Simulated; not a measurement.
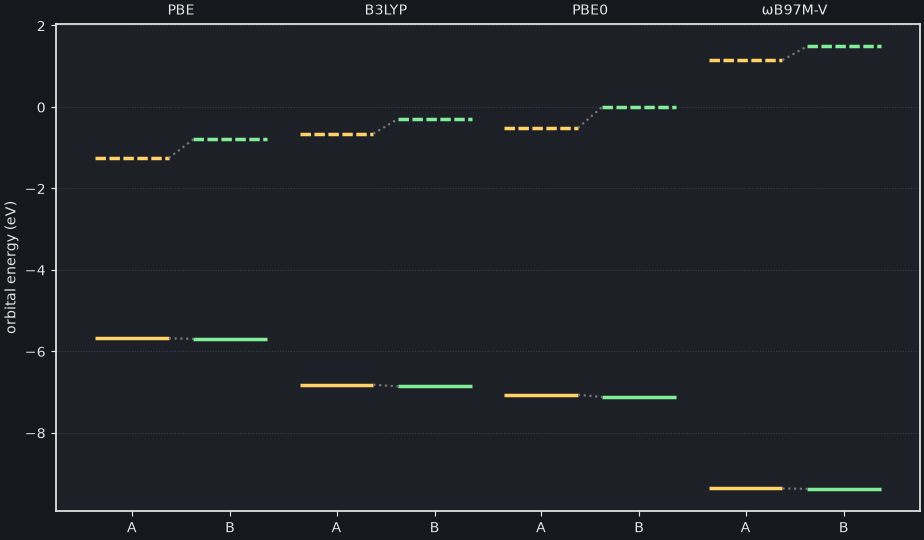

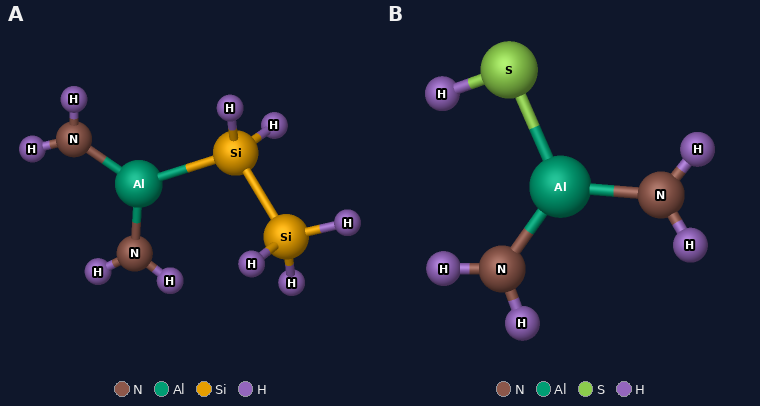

One change: A, AlSi₂N₂H₉ (SMILES [NH2][Al]([NH2])[SiH2][SiH3]), becomes B, AlN₂H₅S (SMILES [NH2][Al]([NH2])[SH]). Si₂H₅ on Al is replaced by SH. HOMO (solid) and LUMO (dashed) computed in def2-TZVPP at PBE0-D4/def2-TZVP geometries, both minima by their frequencies, gas phase. Empty levels above zero depend strongly on the basis.

**What does the change do to HOMO and LUMO?**

PBE: the HOMO hardly moves, the LUMO rises by 0.46 eV, and the separation goes from 4.43 to 4.90 eV. B3LYP: the HOMO falls by 0.04 eV, the LUMO rises by 0.36 eV, and the separation goes from 6.16 to 6.57 eV. PBE0: the HOMO falls by 0.05 eV, the LUMO rises by 0.52 eV, and the separation goes from 6.55 to 7.13 eV. ωB97M-V: the HOMO hardly moves, the LUMO rises by 0.34 eV, and the separation goes from 10.52 to 10.87 eV.

**Do the functionals agree on the effect?**

They agree on the direction for both levels; the HOMO shift lies between −0.05 and −0.01 eV and the LUMO shift between 0.34 and 0.52 eV, while the separations themselves differ by up to 6.1 eV between functionals.

Note: one conformer of each flexible molecule.
